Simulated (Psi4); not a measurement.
# BF3: excited-state calculation

BF3, computed with TDDFT (PBE)/may-cc-pVTZ, RKS (Psi4 1.11).

The geometry comes from this level: PBE0-D4/def2-TZVP.

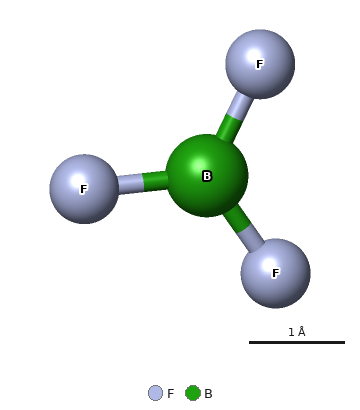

Figure 1. The structure (ball-and-stick view, seen at an oblique angle). Bond lengths as drawn: B–F 1.31 Å.

The input (calc.dat):
```python
memory 1600 MB

molecule molecule1 {
  F      0.543870     0.210740     1.174280
  B      0.000020     0.000000     0.000010
  F     -0.265170    -1.223510    -0.389620
  F     -0.278730     1.012770    -0.784660
  units angstrom
  symmetry c1
}

set {
  basis may-cc-pVTZ
  reference rks
  puream true
  scf_type pk
  dft_radial_points 99
  dft_spherical_points 590
  save_jk true
}

from psi4.driver.procrouting.response.scf_response import tdscf_excitations
e, wfn = energy("pbe", return_wfn=True)
states = tdscf_excitations(wfn, states=4, tda=False)
```

Run as:
```bash
psi4 calc.dat calc.out -n 1
```

Log:
```
Psi4 1.11 release

   => Loading Basis Set <=

    Name: MAY-CC-PVTZ
    Role: ORBITAL
    Keyword: BASIS

         ---------------------------------------------------------
                                   SCF
                              RKS Reference
                        1 Threads,   1525 MiB Core
         ---------------------------------------------------------

  ==> Geometry <==

    Molecular point group: c1
    Full point group: C1

    Geometry (in Angstrom), charge = 0, multiplicity = 1:

       Center              X                  Y                   Z               Mass
    ------------   -----------------  -----------------  -----------------  -----------------
         F            0.543875143276     0.210740000000     1.174278381092    18.998403162730
         B            0.000025143276     0.000000000000     0.000008381092    11.009305360000
         F           -0.265164856724    -1.223510000000    -0.389621618908    18.998403162730
         F           -0.278724856724     1.012770000000    -0.784661618908    18.998403162730

  Running in c1 symmetry.

  Rotational constants: A =      0.34411  B =      0.34409  C =      0.17205 [cm^-1]
  Rotational constants: A =  10316.13909  B =  10315.60896  C =   5157.93701 [MHz]
  Nuclear repulsion =  111.109146270774374

  Charge       = 0
  Multiplicity = 1
  Electrons    = 32
  Nalpha       = 16
  Nbeta        = 16

  ==> Algorithm <==

  SCF Algorithm Type is PK.
  DIIS enabled.
  MOM disabled.
  Fractional occupation disabled.
  Guess Type is SAD.
  Energy threshold   = 1.00e-06
  Density threshold  = 1.00e-06
  Integral threshold = 1.00e-12

  ==> Primary Basis <==

  Basis Set: MAY-CC-PVTZ
    Blend: MAY-CC-PVTZ
    Number of shells: 48
    Number of basis functions: 136
    Number of Cartesian functions: 156
    Spherical Harmonics?: true
    Max angular momentum: 3

  ==> DFT Potential <==

   => LibXC <=

    Version 7.1.2

   => Composite Functional: PBE <=

    PBE GGA Exchange-Correlation Functional

    Deriv               =              1
    GGA                 =           TRUE
    Meta                =          FALSE

    Exchange Hybrid     =          FALSE
    MP2 Hybrid          =          FALSE

   => Exchange Functionals <=

    1.0000     XC_GGA_X_PBE

   => Correlation Functionals <=

    1.0000     XC_GGA_C_PBE

   => LibXC Density Thresholds  <==

    XC_GGA_C_PBE:  1.00E-12
    XC_GGA_X_PBE:  1.00E-15

   => Molecular Quadrature <=

    Radial Scheme          =       TREUTLER
    Pruning Scheme         =           NONE
    Nuclear Scheme         =       TREUTLER

    Blocking Scheme        =         OCTREE
    BS radius alpha        =              1
    Pruning alpha          =              1
    Radial Points          =             99
    Spherical Points       =            590
    Total Points           =         228524
    Total Blocks           =           1712
    Max Points             =            256
    Max Functions          =            136
    Weights Tolerance      =       1.00E-15

  ==> Integral Setup <==

  Using in-core PK algorithm.
   Calculation information:
      Number of atoms:                   4
      Number of AO shells:              48
      Number of primitives:            112
      Number of atomic orbitals:       156
      Number of basis functions:       136

      Integral cutoff                 1.00e-12
      Number of threads:                 1

  Performing in-core PK
  Using 86797172 doubles for integral storage.
  We computed 683336 shell quartets total.
  Whereas there are 692076 unique shell quartets.

  ==> DiskJK: Disk-Based J/K Matrices <==

    J tasked:                  Yes
    K tasked:                   No
    wK tasked:                  No
    Memory [MiB]:             1029
    Schwarz Cutoff:          1E-12

  Cached 14.3% of DFT collocation blocks in 0.101 [GiB].

  Minimum eigenvalue in the overlap matrix is 3.6601894036E-04.
  Reciprocal condition number of the overlap matrix is 5.1642225548E-05.
    Using symmetric orthogonalization.

  ==> Pre-Iterations <==

  SCF Guess: Superposition of Atomic Densities via on-the-fly atomic UHF (no occupation information).

   -------------------------
    Irrep   Nso     Nmo
   -------------------------
     A        136     136
   -------------------------
    Total     136     136
   -------------------------

  ==> Iterations <==

                        Total Energy        Delta E     RMS |[F,P]|

   @RKS iter SAD:  -323.87722547809523   -3.23877e+02   0.00000e+00
   @RKS iter   1:  -324.24616553176122   -3.68940e-01   4.87147e-03 ADIIS/DIIS
   @RKS iter   2:  -324.04615962142856    2.00006e-01   8.00198e-03 ADIIS/DIIS
   @RKS iter   3:  -324.36658043574971   -3.20421e-01   6.96201e-04 ADIIS/DIIS
   @RKS iter   4:  -324.36992237805038   -3.34194e-03   5.62655e-05 DIIS
   @RKS iter   5:  -324.36994218119150   -1.98031e-05   1.21634e-05 DIIS
   @RKS iter   6:  -324.36994296176493   -7.80573e-07   1.11097e-06 DIIS
   @RKS iter   7:  -324.36994296847922   -6.71429e-09   1.41509e-07 DIIS
  Energy and wave function converged.

  ==> Post-Iterations <==

   Electrons on quadrature grid:
      Ntotal   =   32.0000001298 ; deviation = 1.298e-07

    Orbital Energies [Eh]
    ---------------------

    Doubly Occupied:

       1A    -24.301572     2A    -24.301555     3A    -24.301554
       4A     -6.661086     5A     -1.176539     6A     -1.139270
       7A     -1.139259     8A     -0.548636     9A     -0.513740
      10A     -0.513734    11A     -0.478457    12A     -0.411143
      13A     -0.411142    14A     -0.405336    15A     -0.405327
      16A     -0.370151

    Virtual:

      17A     -0.028767    18A     -0.016466    19A      0.021468
      20A      0.021468    21A      0.028750    22A      0.109760
      23A      0.113849    24A      0.113849    25A      0.148100
      26A      0.148102    27A      0.149289    28A      0.149292
      29A      0.151899    30A      0.160161    31A      0.216308
      32A      0.258701    33A      0.258705    34A      0.262064
      35A      0.292280    36A      0.357995    37A      0.358009
      38A      0.430068    39A      0.430073    40A      0.459756
      41A      0.491808    42A      0.491819    43A      0.619785
      44A      0.739442    45A      0.739443    46A      0.905231
      47A      0.905234    48A      0.911445    49A      0.950854
      50A      0.965528    51A      0.965529    52A      0.982129
      53A      1.031945    54A      1.031947    55A      1.272918
      56A      1.295876    57A      1.295885    58A      1.485371
      59A      1.485385    60A      1.494534    61A      1.655304
      62A      1.655311    63A      1.691210    64A      1.691218
      65A      1.724003    66A      1.765397    67A      1.765411
      68A      1.765930    69A      1.803264    70A      1.834231
      71A      2.007015    72A      2.133786    73A      2.133795
      74A      2.294354    75A      2.294383    76A      2.499469
      77A      2.499499    78A      2.615610    79A      2.755740
      80A      2.835479    81A      2.835515    82A      2.912019
      83A      2.912027    84A      3.104054    85A      3.104075
      86A      3.170304    87A      3.279174    88A      4.597044
      89A      4.639442    90A      4.639462    91A      4.680907
      92A      4.680921    93A      4.824888    94A      5.351022
      95A      5.408190    96A      5.408191    97A      6.644519
      98A      6.675952    99A      6.675956   100A      6.677545
     101A      6.677551   102A      6.677667   103A      6.683581
     104A      6.788090   105A      6.788107   106A      6.788464
     107A      6.800419   108A      6.864787   109A      6.864807
     110A      6.873302   111A      6.873316   112A      6.899518
     113A      7.018471   114A      7.018472   115A      7.205567
     116A      7.205570   117A      7.277718   118A      8.045507
     119A      8.099096   120A      8.155139   121A      8.155153
     122A      8.247633   123A      8.252276   124A      8.252296
     125A      8.605145   126A      8.639304   127A      8.639308
     128A      8.733665   129A      8.733673   130A      8.800055
     131A      8.800081   132A      9.181387   133A      9.889680
     134A     11.458801   135A     11.458832   136A     12.216533

    Final Occupation by Irrep:
              A
    DOCC [    16 ]
    NA   [    16 ]
    NB   [    16 ]

  @RKS Final Energy:  -324.36994296847922

   => Energetics <=

    Nuclear Repulsion Energy =            111.1091462707743744
    One-Electron Energy =                -671.6982537094520467
    Two-Electron Energy =                 271.4178837617440081
    DFT Exchange-Correlation Energy =     -35.1987192915455012
    Empirical Dispersion Energy =           0.0000000000000000
    VV10 Nonlocal Energy =                  0.0000000000000000
    Total Energy =                       -324.3699429684792221

Computation Completed

Properties will be evaluated at   0.000000,   0.000000,   0.000000 [a0]

Properties computed using the SCF density matrix

 Multipole Moments:

 ------------------------------------------------------------------------------------
     Multipole            Electronic (a.u.)      Nuclear  (a.u.)        Total (a.u.)
 ------------------------------------------------------------------------------------

 L = 1.  Multiply by 2.5417464519 to convert [e a0] to [Debye]
 Dipole X            :          0.0000605           -0.0000102            0.0000503
 Dipole Y            :          0.0000014            0.0000000            0.0000014
 Dipole Z            :          0.0000207           -0.0000034            0.0000173
 Magnitude           :                                                    0.0000532

 ------------------------------------------------------------------------------------

	total time  =         19 seconds =       0.32 minutes

******************************************************************************************
**********                               WARNING                                **********
**********       The names of excited state variables changed between 1.5       **********
**********     and 1.6. For a quick solution, remove the symmetry specifier     **********
**********   from the variable name. For full details, see 'Notes on Psivars'   **********
**********                        in the documentation.                         **********
******************************************************************************************

         ---------------------------------------------------------
                         TDSCF excitation energies
         ---------------------------------------------------------

  ==> Options <==

     Residual threshold  : 1.0000e-04
     Initial guess       : denominators
     Reference           : RHF
     Solver type         : RPA (Hamiltonian)

  ==> Requested Excitations <==

      4 singlet states with A symmetry

  ==> Seeking the lowest 4 singlet states with A symmetry

                        Generalized Hamiltonian Solver

  ==> Options <==

    Max number of iterations        = 60
    Eigenvector tolerance           = 1.0000e-04
    Max number of expansion vectors = 800

  => Iterations <=
                              Max[D[value]]     Max[|R|]   # vectors
  HamiltonianSolver iter   1:   3.78247e-01  8.42991e-02     16
  HamiltonianSolver iter   2:   7.04736e-04  3.22308e-02     20
  HamiltonianSolver iter   3:   4.79147e-05  1.91967e-02     28
  HamiltonianSolver iter   4:   1.35978e-05  1.07101e-02     36
  HamiltonianSolver iter   5:   4.75285e-06  4.23333e-03     44
  HamiltonianSolver iter   6:   7.36629e-07  1.95739e-03     52
  HamiltonianSolver iter   7:   1.53075e-07  7.95927e-04     60
  HamiltonianSolver iter   8:   2.51547e-08  4.89443e-04     68
  HamiltonianSolver iter   9:   1.51228e-08  1.94836e-04     74
  HamiltonianSolver iter  10:   2.53487e-09  9.21395e-05     78      Converged

******************************************************************************************
**********                               WARNING                                **********
**********  Length-gauge rotatory strengths are **NOT** gauge-origin invariant  **********
******************************************************************************************

                                    Excitation Energy         Total Energy        Oscillator Strength             Rotatory Strength
     #   Sym: GS->ES (Trans)        au              eV              au          au (length)    au (velocity)    au (length)    au (velocity)
    ---- -------------------- --------------- --------------- --------------- --------------- --------------- --------------- ---------------
     1        A->A (1 A)       0.34307         9.33532        -324.02688       0.0000          0.0000         -0.0000          0.0000
     2        A->A (1 A)       0.35680         9.70909        -324.01314       0.0000          0.0000          0.0000          0.0000
     3        A->A (1 A)       0.37776         10.27930       -323.99219       0.0000          0.0000         -0.0000          0.0000
     4        A->A (1 A)       0.37777         10.27954       -323.99218       0.0000          0.0000          0.0000         -0.0000

Contributing excitations and de-excitations
Only contributions with abs(coeff) > 1.00e-01 will be printed:

Excited State    1 (1 A):   0.34307 au   132.81 nm f = 0.0000
  Sums of squares: Xssq =  1.000092e+00; Yssq =  9.154917e-05; Xssq - Yssq =  1.000000e+00
     16a  ->  17a    -0.999725 (99.945%)

Excited State    2 (1 A):   0.35680 au   127.70 nm f = 0.0000
  Sums of squares: Xssq =  1.000060e+00; Yssq =  6.022472e-05; Xssq - Yssq =  1.000000e+00
     16a  ->  18a    -0.999715 (99.943%)

Excited State    3 (1 A):   0.37776 au   120.62 nm f = 0.0000
  Sums of squares: Xssq =  1.000057e+00; Yssq =  5.687315e-05; Xssq - Yssq =  1.000000e+00
     15a  ->  17a    -0.999649 (99.930%)

Excited State    4 (1 A):   0.37777 au   120.61 nm f = 0.0000
  Sums of squares: Xssq =  1.000057e+00; Yssq =  5.687835e-05; Xssq - Yssq =  1.000000e+00
     14a  ->  17a    -0.999649 (99.930%)

******************************************************************************************
**********                               WARNING                                **********
**********       The names of excited state variables changed between 1.5       **********
**********     and 1.6. For a quick solution, remove the symmetry specifier     **********
**********   from the variable name. For full details, see 'Notes on Psivars'   **********
**********                        in the documentation.                         **********
******************************************************************************************

    Psi4 run time: 0:01:33.27
```

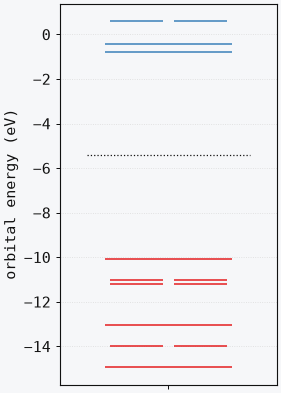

Figure 2. Orbital energies near the frontier; the dotted line parts filled from empty levels, and levels within 0.02 eV of each other stand side by side. Highest filled −10.07 eV, lowest empty −0.78 eV, 9.29 eV apart.

Results in brief:

- outcome: converged
- total energy: −324.369943 hartree
- basis functions: 136
- HOMO: −10.07 eV
- LUMO: −0.78 eV
- dipole moment: 0.00 D
- lowest excitation: 9.34 eV
- hardware: 1 thread of Intel Xeon @ 2.50GHz (Skylake/Cascade Lake), 16 GiB of memory available, shared host
- wall time: 95 s
- peak memory: 1 GiB
